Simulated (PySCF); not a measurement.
## Atomic calculation, with input and output: Pt²⁺

- system: Pt²⁺, configuration 1s2 2s2 2p6 3s2 3p6 3d10 4s2 4p6 4d10 4f14 5s2 5p6 5d8, multiplicity 3.
- method: unrestricted TPSSh, def2-QZVPPD with ECP60, scalar-relativistic core potential (PySCF)

### Input
```python
from pyscf import gto, scf, dft, mp, cc
mol = gto.M(atom="Pt 0 0 0", charge=2, spin=2, symmetry="D2h",
            basis="def2-QZVPPD",
            ecp="def2-QZVPPD")
mf = dft.UKS(mol, xc="TPSSH")
mf.irrep_nelec = {'Ag': (3, 1), 'B1g': (1, 1), 'B2g': (1, 1), 'B3g': (1, 1), 'B1u': (1, 1), 'B2u': (1, 1), 'B3u': (1, 1)}
mf.kernel()
```

The script is an equivalent of what the driver set up; the driver started from orbitals of its own, so the log can be shorter than this script's would be, and it computed the properties (radii, ⟨L²⟩, response) afterwards. It held the occupations shell by shell, which the script's counts by irreducible representation don't always enforce.

### Log (extracts)
```
damping factor = 0
level_shift factor = 0
DIIS = <class 'pyscf.scf.diis.CDIIS'>
diis_start_cycle = 1
diis_space = 10
diis_damp = 0
SCF conv_tol = 1e-09
SCF conv_tol_grad = None
number electrons alpha = 9  beta = 7
XC functionals = TPSSH
    V. N. Staroverov, G. E. Scuseria, J. Tao, and J. P. Perdew.,  J. Chem. Phys. 119, 12129 (2003)
cycle= 1 E= -118.206689340087  delta_E= -0.00661  |g|= 0.0168  |ddm|= 0.175
cycle= 2 E= -118.20673986562  delta_E= -5.05e-05  |g|= 0.0119  |ddm|= 0.0128
cycle= 3 E= -118.206779737649  delta_E= -3.99e-05  |g|= 0.000711  |ddm|= 0.00571
cycle= 4 E= -118.206779886252  delta_E= -1.49e-07  |g|= 5.92e-05  |ddm|= 0.000341
cycle= 5 E= -118.206779887498  delta_E= -1.25e-09  |g|= 4.23e-06  |ddm|= 3.13e-05
cycle= 6 E= -118.206779887505  delta_E= -6.81e-12  |g|= 1.61e-07  |ddm|= 2.48e-06
converged SCF energy = -118.206779887505  <S^2> = 2.0011107  2S+1 = 3.0007404
```

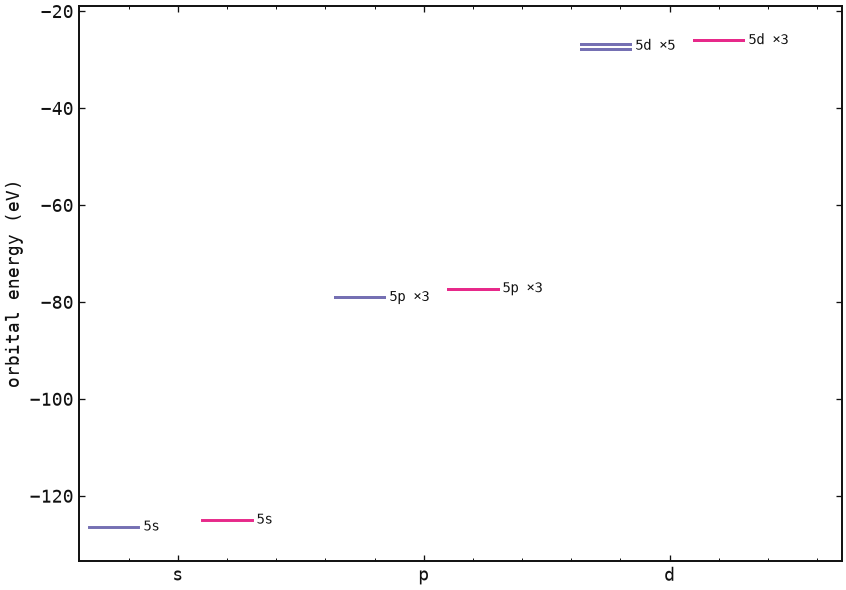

Fig. 1: Orbital energies of the mean field, from the top down to −126.4 eV, by angular momentum, α spin at the left of each column and β at the right; ×n counts the orbitals under one label. The highest filled orbital is 5d β at −26.0 eV, the lowest empty one d β at −23.2 eV.

### Key numbers

- outcome: converged
- total energy (valence electrons, under a core potential): −118.206780 hartree
- ⟨S²⟩: 2.001
- ⟨L²⟩: 12.02
- SCF iterations: 6
- hardware: 1 CPU thread, shared host
- CPU time: 4 s (integrals apart)
